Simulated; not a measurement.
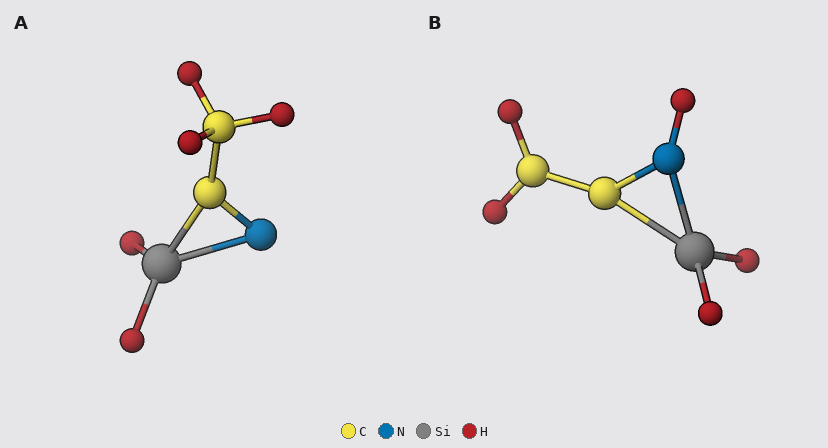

2 stationary structures of one formula. Geometries: PBE0-D4/def2-TZVP. Electronic energies: r2SCAN-D4/def2-TZVPP, without zero-point energy. No frequency run is at hand to confirm each as a minimum. Each is one conformer, not always the lowest.

Which structure is the most stable?

A is lowest; B lies 7.4 kcal/mol above it.

Give E(B) − E(A) in kcal/mol at these levels too: r2SCAN-D4/def2-TZVPP; ωB97M-V/def2-TZVPP; PBE-D4/def2-TZVPP; PBE0-D4/def2-TZVPP; PBE0-D4/def2-TZVP; RHF-CCSD(T) (frozen core)/def2-TZVPP; B3LYP-D4/def2-TZVPP.

```tsv
level	E(B) − E(A) (kcal/mol)
r2SCAN-D4/def2-TZVPP	+7.4
ωB97M-V/def2-TZVPP	+8.2
PBE-D4/def2-TZVPP	+7.0
PBE0-D4/def2-TZVPP	+7.0
PBE0-D4/def2-TZVP	+7.4
RHF-CCSD(T) (frozen core)/def2-TZVPP	+9.7
B3LYP-D4/def2-TZVPP	+6.9
```

Run times: 14 timed runs behind this (inputs of 9 atoms) needed 2 to 54 s of wall time each (median 4.2 s), on 2 threads of Arm Neoverse V2. The hosts were shared with other jobs. The program was a development build.
